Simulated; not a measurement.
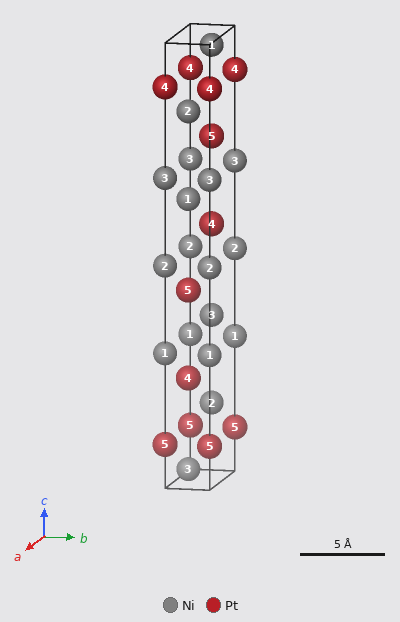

Fig. 1: The input geometry (spheres-only view of the cell 3 times as large as that of the calculation, set on its symmetry axes, seen at an oblique angle; atoms are numbered from 1 in the order of the input).

Single-point calculation, with input and output: Ni3Pt2 (part 1 of 2)

System: Ni3Pt2 (R-3m, 5 atoms in the cell).
Method: DFT, PBE, plane waves, PAW, spin-polarised.

The structure was made by a generator, so it may or may not be a known phase. Figures and captions count atoms from 1; the log counts them from 0 in places.

**Input file**
```yaml
crystal:
  lattice:
    - [1.3437139065, 0.7757935856, 10.5090393722]
    - [-1.3437139065, 0.7757935856, 10.5090393722]
    - [0.0, -1.5515871713, 10.5090393722]
  atoms:
    - { symbol: Ni, position: [0.3031493479, 0.3031493479, 0.3031493479], spin: 0.89 }
    - { symbol: Ni, position: [0.5, 0.5, 0.5], spin: 0.89 }
    - { symbol: Ni, position: [0.6968506521, 0.6968506521, 0.6968506521], spin: 0.89 }
    - { symbol: Pt, position: [0.9013291151, 0.9013291151, 0.9013291151], spin: 0.22 }
    - { symbol: Pt, position: [0.0986708849, 0.0986708849, 0.0986708849], spin: 0.22 }
basis:
  ecutwfc: 420
kpoints:
  mp_grid: { grid: [18, 18, 18] }
hamiltonian:
  xc: pbe
scf:
  occupations: { method: methfessel_paxton, width: 0.15 }
  mixing: { preconditioner: resta }
output:
  forces: true
  eigenvalues: true
  stress: true
magnetization:
  spin_polarized: true
```

Run on 4 threads of Intel Xeon @ 2.70GHz, 189 GiB of memory available, shared host.

Command:
```bash
dft run input.yaml --threads 4 --pin off --max-ram 8192MiB --backend cpu --events-out ev --progress --plain --runs-dir out
```

**Log**
```
basis.fft_grid_basis auto: the FFT boxes are laid along the combinations [[1, 0, -1], [0, 1, -1], [0, 0, 1]] of the cell's own vectors, 2.687, 2.687 and 10.623 Å long. The dense box has 18×18×72 points. Along the cell's own vectors, as sized, it would have 72×72×72, 16.00 times as many. Of the 12 symmetry operations that the crystal satisfies within crystal.symmetry.tolerance (time reversal apart; of a slab, those that keep its plane) the dense box along the cell's own vectors carries 12, and the one as laid loses 8 of those. basis.fft_grid_basis: typed keeps the cell's own vectors: state it where this run's energies or levels are differenced outside the engine with another run's, or held beside a run that keeps those vectors.
Engine: dft, x86_64-unknown-linux-gnu
Pseudopotentials: kind: paw
Pseudopotential: Ni, paw, valence charge 18, recommended cutoff 420 eV (normal), Ni.paw
Pseudopotential: Pt, paw, valence charge 18, recommended cutoff 420 eV (normal), Pt.paw
Functional definition: PBE
  parameter kappa = 0.804
  parameter beta = 0.06672455060314922
  exchange = pbe_x(kappa = kappa, mu = beta*pi^2/3)
  correlation = pbe_c(beta = beta)
Crystal: 5 atoms, lattice volume = 65.731 Å³
Basis set: ecut = 420 eV, 1301 PW (Γ), FFT grids on a1−a3, a2−a3, a3, exchange–correlation on 36×36×144 points (8 copies of the dense FFT grid, shifted against one another)
Bands: 56, of which v1, the nominal top of the filled ones, is band 45 counted from 1 (44 counted from 0)
Symmetry: 12 space group operations
Space group: R-3m (ITA 166), of the structure as read, at distance tolerance 4.0e-5 Å
Magnetic group: BNS 166.97 (UNI 1327), of the structure as read, at distance tolerance 4.0e-5 Å
k-points: 580 of 5832
Non-local potential: Ni, projectors of the file, l = 0: 3, l = 1: 2, l = 2: 3, l = 3: 1
Non-local potential: Pt, projectors of the file, l = 0: 3, l = 1: 2, l = 2: 2, l = 3: 1
PAW form: soft (Blöchl's): semilocal exchange-correlation on the pseudo side does not see the compensation charge
PAW one-centre angular grid: Ni, 590 points (default); XC on 64 Gauss nodes
PAW one-centre angular grid: Pt, 590 points (default); XC on 64 Gauss nodes
Initial density: superposition of atomic densities (chi_scale 0.1, normalization cell)
Starting moments: Σ|m| = 3.11 μB on 5 of 5 sites
Initial wavefunctions: pseudopotential atomic-orbital guess
Functional: x = pbe(κ = 0.804, μ = 0.2195149727645171), c = pbe(β = 0.06672455060314922)
SCF iter   1: F=—  HF=-42562.038670 eV  |F-HF|=—  |Δ(HF+E_count)|=         —  Δρ=4.69e-2 (↑4.24e-2 ↓4.69e-2)  dr2=1.07e1  dr2_m=7.48e-2  M=2.635 μB ∫|m|=2.776 μB  β_m=0.30  ethr=3.10e-3  ⟨swp⟩=5.4  Hψ=202394  notcnv=0  defer=623
Mixer restart at iter 1: flushing history
preconditioner: resta → none: no Penn estimate of ε∞ (the spectrum reads as a metal's), so the residual is mixed unfiltered; type scf.mixing.eps_inf to filter at a value of your own  [metal: Δε(μ)=0.001 eV  Ē_g=8.815 eV  σ=0.150 eV  W_gap=0.00  ℏωp=32.4 eV]
SCF iter   2: F=—  HF=-42566.402440 eV  |F-HF|=—  |Δ(HF+E_count)|=    4.36e0  Δρ=1.35e-1 (↑2.55e-2 ↓1.35e-1)  dr2=5.74e1  dr2_m=3.29e0  M=3.364 μB ∫|m|=3.572 μB  β_m=0.13  ethr=3.10e-3  ⟨swp⟩=3.2  Hψ=124253  notcnv=0  defer=3960  recentre
SCF iter   3: F=—  HF=-42562.781287 eV  |F-HF|=—  |Δ(HF+E_count)|=    3.62e0  Δρ=6.89e-2 (↑2.69e-2 ↓6.89e-2)  dr2=1.43e1  dr2_m=7.02e-1  M=2.800 μB ∫|m|=2.966 μB  β_m=0.14  ethr=3.10e-3  ⟨swp⟩=2.8  Hψ=111202  notcnv=0  defer=3967
SCF iter   4: F=—  HF=-42563.619105 eV  |F-HF|=—  |Δ(HF+E_count)|=   8.38e-1  Δρ=2.03e-2 (↑2.03e-2 ↓1.77e-2)  dr2=2.19e-1  dr2_m=1.12e-1  M=3.033 μB ∫|m|=3.240 μB  β_m=0.21  ethr=3.10e-3  ⟨swp⟩=2.2  Hψ=83931  notcnv=0  defer=3859
SCF iter   5: F=—  HF=-42564.258582 eV  |F-HF|=—  |Δ(HF+E_count)|=   6.39e-1  Δρ=1.42e-2 (↑1.42e-2 ↓1.14e-2)  dr2=1.53e-1  dr2_m=2.87e-2  M=2.935 μB ∫|m|=3.168 μB  β_m=0.40  ethr=2.44e-4  ⟨swp⟩=2.3  Hψ=102420  notcnv=0  defer=3811
SCF iter   6: F=—  HF=-42564.987971 eV  |F-HF|=—  |Δ(HF+E_count)|=   7.29e-1  Δρ=1.34e-2 (↑6.83e-3 ↓1.34e-2)  dr2=2.57e-1  dr2_m=1.16e-2  M=2.758 μB ∫|m|=3.027 μB  β_m=0.68  ethr=1.69e-4  ⟨swp⟩=2.0  Hψ=94910  notcnv=0  defer=3842
SCF iter   7: F=—  HF=-42565.340148 eV  |F-HF|=—  |Δ(HF+E_count)|=   3.52e-1  Δρ=4.06e-3 (↑2.68e-3 ↓4.06e-3)  dr2=6.57e-2  dr2_m=1.84e-3  M=2.675 μB ∫|m|=2.972 μB  β_m=0.55  ethr=1.69e-4  ⟨swp⟩=2.0  Hψ=111338  notcnv=0  defer=4008
SCF iter   8: F=—  HF=-42565.330127 eV  |F-HF|=—  |Δ(HF+E_count)|=   1.00e-2  Δρ=3.67e-3 (↑1.40e-3 ↓3.67e-3)  dr2=7.71e-3  dr2_m=2.01e-3  M=2.691 μB ∫|m|=2.997 μB  β_m=0.52  ethr=7.30e-5  ⟨swp⟩=2.0  Hψ=101702  notcnv=0  defer=3994
SCF iter   9: F=—  HF=-42565.331713 eV  |F-HF|=—  |Δ(HF+E_count)|=   1.59e-3  Δρ=1.81e-3 (↑1.50e-3 ↓1.81e-3)  dr2=3.33e-3  dr2_m=5.42e-4  M=2.685 μB ∫|m|=2.990 μB  β_m=0.50  ethr=8.57e-6  ⟨swp⟩=2.0  Hψ=103066  notcnv=0  defer=3962
SCF iter  10: F=—  HF=-42565.331141 eV  |F-HF|=—  |Δ(HF+E_count)|=   5.71e-4  Δρ=1.54e-3 (↑3.64e-4 ↓1.54e-3)  dr2=1.73e-3  dr2_m=4.24e-4  M=2.693 μB ∫|m|=3.002 μB  β_m=0.59  ethr=3.70e-6  ⟨swp⟩=2.0  Hψ=90943  notcnv=0  defer=3963
SCF iter  11: F=—  HF=-42565.331596 eV  |F-HF|=—  |Δ(HF+E_count)|=   4.55e-4  Δρ=5.31e-4 (↑1.08e-4 ↓5.31e-4)  dr2=2.63e-4  dr2_m=5.33e-5  M=2.694 μB ∫|m|=3.004 μB  β_m=0.69  ethr=1.93e-6  ⟨swp⟩=1.8  Hψ=71102  notcnv=0  defer=3963
SCF iter  12: F=—  HF=-42565.331755 eV  |F-HF|=—  |Δ(HF+E_count)|=   1.59e-4  Δρ=1.38e-3 (↑1.79e-4 ↓1.38e-3)  dr2=5.08e-3  dr2_m=2.65e-4  M=2.692 μB ∫|m|=3.003 μB  β_m=0.39  ethr=2.92e-7  ⟨swp⟩=2.0  Hψ=92892  notcnv=0  defer=3963  recentre
SCF iter  13: F=—  HF=-42565.331635 eV  |F-HF|=—  |Δ(HF+E_count)|=   1.20e-4  Δρ=2.29e-4 (↑3.94e-5 ↓2.29e-4)  dr2=8.54e-5  dr2_m=9.11e-6  M=2.695 μB ∫|m|=3.006 μB  β_m=0.34  ethr=2.92e-7  ⟨swp⟩=2.0  Hψ=90909  notcnv=0  defer=3963
SCF iter  14: F=—  HF=-42565.287041 eV  |F-HF|=—  |Δ(HF+E_count)|=         —  Δρ=1.25e-3 (↑3.78e-4 ↓1.25e-3)  dr2=2.74e-4  dr2_m=2.98e-4  M=2.713 μB ∫|m|=3.024 μB  β_m=0.34  ethr=9.49e-8  ⟨swp⟩=1.0  Hψ=65005  notcnv=0  defer=3963
Mixer restart at iter 14: flushing history
iteration 14: the input's own smearing fills from here on; a Gaussian of 0.15 eV has filled iterations ahead of it
SCF iter  15: F=—  HF=-42565.288524 eV  |F-HF|=—  |Δ(HF+E_count)|=   1.48e-3  S|Δr|=    0.00e0  Δρ=8.79e-3 (↑9.39e-4 ↓8.79e-3)  dr2=1.48e-1  dr2_m=9.38e-3  M=2.709 μB ∫|m|=3.022 μB  β_m=0.13  ethr=9.49e-8  ⟨swp⟩=2.0  Hψ=106703  notcnv=0  defer=3963  recentre
SCF iter  16: F=—  HF=-42565.287259 eV  |F-HF|=—  |Δ(HF+E_count)|=   1.26e-3  S|Δr|=    0.00e0  Δρ=3.44e-3 (↑5.09e-4 ↓3.44e-3)  dr2=2.09e-2  dr2_m=1.61e-3  M=2.719 μB ∫|m|=3.030 μB  β_m=0.02  ethr=9.49e-8  ⟨swp⟩=2.1  Hψ=109472  notcnv=0  defer=3963
SCF iter  17: F=—  HF=-42565.287072 eV  |F-HF|=—  |Δ(HF+E_count)|=   1.87e-4  S|Δr|=    0.00e0  Δρ=8.79e-4 (↑3.32e-4 ↓8.79e-4)  dr2=8.55e-5  dr2_m=1.66e-4  M=2.714 μB ∫|m|=3.026 μB  β_m=0.01  ethr=9.49e-8  ⟨swp⟩=2.0  Hψ=76614  notcnv=0  defer=3963
SCF iter  18: F=—  HF=-42565.287089 eV  |F-HF|=—  |Δ(HF+E_count)|=   1.76e-5  S|Δr|=    0.00e0  Δρ=7.30e-4 (↑3.13e-4 ↓7.30e-4)  dr2=4.15e-5  dr2_m=1.28e-4  M=2.715 μB ∫|m|=3.027 μB  β_m=0.05  ethr=9.49e-8  ⟨swp⟩=1.0  Hψ=61023  notcnv=0  defer=3963
SCF iter  19: F=—  HF=-42565.287132 eV  |F-HF|=—  |Δ(HF+E_count)|=   4.26e-5  S|Δr|=    0.00e0  Δρ=5.03e-4 (↑3.29e-4 ↓5.03e-4)  dr2=2.70e-5  dr2_m=7.21e-5  M=2.717 μB ∫|m|=3.030 μB  β_m=0.55  ethr=4.61e-8  ⟨swp⟩=1.8  Hψ=94751  notcnv=0  defer=3963
SCF iter  20: F=-42565.287061 eV  HF=-42565.287173 eV  |F-HF|=1.12e-4  |Δ(HF+E_count)|=   4.10e-5  S|Δr|=    0.00e0  Δρ=5.92e-4 (↑1.59e-4 ↓5.92e-4)  dr2=1.47e-4  dr2_m=5.56e-5  M=2.719 μB ∫|m|=3.033 μB  β_m=0.55  ethr=3.00e-8  ⟨swp⟩=2.0  Hψ=113752  notcnv=0  defer=3963
SCF iter  21: F=-42565.286620 eV  HF=-42565.287216 eV  |F-HF|=5.96e-4  |Δ(HF+E_count)|=   4.33e-5  S|Δr|=    0.00e0  Δρ=4.49e-4 (↑1.74e-4 ↓4.49e-4)  dr2=6.18e-4  dr2_m=3.62e-5  M=2.727 μB ∫|m|=3.042 μB  β_m=0.38  ethr=3.00e-8  ⟨swp⟩=2.0  Hψ=112171  notcnv=0  defer=3963
SCF iter  22: F=-42565.286786 eV  HF=-42565.287199 eV  |F-HF|=4.13e-4  |Δ(HF+E_count)|=   1.70e-5  S|Δr|=    0.00e0  Δρ=4.82e-4 (↑1.05e-4 ↓4.82e-4)  dr2=4.27e-4  dr2_m=2.73e-5  M=2.721 μB ∫|m|=3.036 μB  β_m=0.28  ethr=3.00e-8  ⟨swp⟩=2.0  Hψ=85744  notcnv=0  defer=3963
SCF iter  23: F=-42565.287191 eV  HF=-42565.287197 eV  |F-HF|=5.50e-6  |Δ(HF+E_count)|=   2.67e-6  S|Δr|=    0.00e0  Δρ=6.08e-5 (↑4.55e-5 ↓6.08e-5)  dr2=6.08e-6  dr2_m=6.08e-7  M=2.723 μB ∫|m|=3.039 μB  β_m=0.34  ethr=3.00e-8  ⟨swp⟩=1.1  Hψ=61506  notcnv=0  defer=3963
SCF iter  24: F=-42565.287174 eV  HF=-42565.287198 eV  |F-HF|=2.31e-5  |Δ(HF+E_count)|=   8.35e-7  S|Δr|=    0.00e0  Δρ=1.56e-4 (↑2.41e-5 ↓1.56e-4)  dr2=2.45e-5  dr2_m=3.54e-6  M=2.724 μB ∫|m|=3.040 μB  β_m=0.28  ethr=6.76e-9  ⟨swp⟩=1.7  Hψ=65869  notcnv=0  defer=3963  recentre
SCF iter  25: F=-42565.287197 eV  HF=-42565.287197 eV  |F-HF|=5.77e-7  |Δ(HF+E_count)|=   4.17e-7  S|Δr|=    0.00e0  Δρ=2.56e-5 (↑7.13e-6 ↓2.56e-5)  dr2=6.76e-7  dr2_m=1.01e-7  M=2.724 μB ∫|m|=3.040 μB  β_m=0.36  ethr=6.76e-9  ⟨swp⟩=1.4  Hψ=63889  notcnv=0  defer=3963
SCF iter  26: F=-42565.287197 eV  HF=-42565.287197 eV  |F-HF|=5.13e-7  |Δ(HF+E_count)|=   3.81e-8  S|Δr|=    0.00e0  Δρ=1.98e-5 (↑4.47e-6 ↓1.98e-5)  dr2=5.58e-7  dr2_m=6.58e-8  M=2.724 μB ∫|m|=3.040 μB  β_m=0.67  ethr=7.51e-10  ⟨swp⟩=1.0  Hψ=61041  notcnv=0  defer=3963
SCF iter  27: F=-42565.287197 eV  HF=-42565.287197 eV  |F-HF|=4.23e-7  |Δ(HF+E_count)|=   3.17e-8  S|Δr|=    0.00e0  Δρ=1.56e-5 (↑5.77e-6 ↓1.56e-5)  dr2=4.35e-7  dr2_m=2.24e-8  M=2.724 μB ∫|m|=3.040 μB  β_m=0.54  ethr=6.20e-10  ⟨swp⟩=1.0  Hψ=60949  notcnv=0  defer=3963
SCF iter  28: F=-42565.287195 eV  HF=-42565.287197 eV  |F-HF|=2.21e-6  |Δ(HF+E_count)|=   1.58e-8  S|Δr|=    0.00e0  Δρ=3.40e-5 (↑2.73e-6 ↓3.40e-5)  dr2=2.27e-6  dr2_m=1.51e-7  M=2.724 μB ∫|m|=3.040 μB  β_m=0.36  ethr=4.83e-10  ⟨swp⟩=1.0  Hψ=60958  notcnv=0  defer=3963
SCF iter  29: F=-42565.287197 eV  HF=-42565.287197 eV  |F-HF|=1.68e-8  |Δ(HF+E_count)|=   2.06e-8  S|Δr|=    0.00e0  Δρ=3.42e-6 (↑8.55e-7 ↓3.42e-6)  dr2=1.77e-8  dr2_m=2.17e-9  M=2.724 μB ∫|m|=3.040 μB  ethr=1.11e-10  ⟨swp⟩=8.5  Hψ=258461  notcnv=0
SCF 1 converged in 29 iterations: F = -42565.287197 eV  dr2 = 1.77e-8
  greatest PAW one-centre occupation: 1.001 electrons in one spin orbital (limit 2), on the Ni atom at site 1 (counted from 0), in its partial waves of l = 1
```

The run behind this (5 atoms in its input) took 3.3 min of wall time on 4 threads of Intel Xeon at 2.7 GHz. The machine was shared, and the program was a development build.
